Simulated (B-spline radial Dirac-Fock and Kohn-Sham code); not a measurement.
Es⁺ in the configuration [Rn] 5f11 7s1. The calculation used independent-particle rates on relativistic LDA orbitals of the hole state (multipoles to L = 3), energies from Dirac–Fock ΔSCF (a B-spline radial atomic code).

Before looking at the plot, say what to expect. Its caption: X-ray emission lines that fill an L3 (2p3/2) hole, broadened by a Gaussian of 200 eV full width, as by a silicon detector, on a logarithmic intensity axis. Multiplet splitting by the open shell is left out.

The strongest line is L3-M5 (Lα1) at 16.012 keV with 66.1 % of the photons, then L3-N5 (Lβ2) at 19.413 keV (14 %), L3-M4 (Lα2) at 15.764 keV (7.5 %), L3-M1 (Ll) at 13.394 keV (5.0 %), L3-O5 at 20.249 keV (3.0 %). The hole has a width of 10.0 eV and a fluorescence yield of 0.503.

The result:

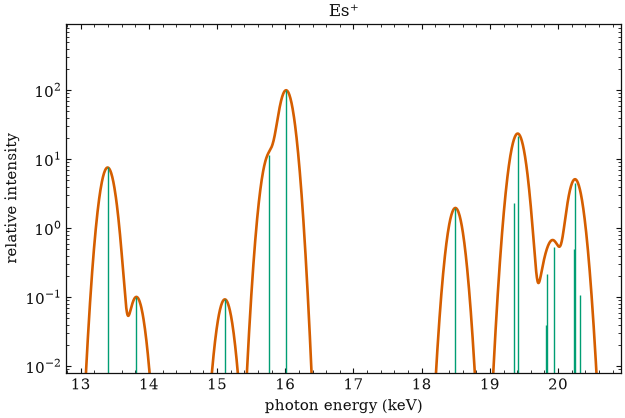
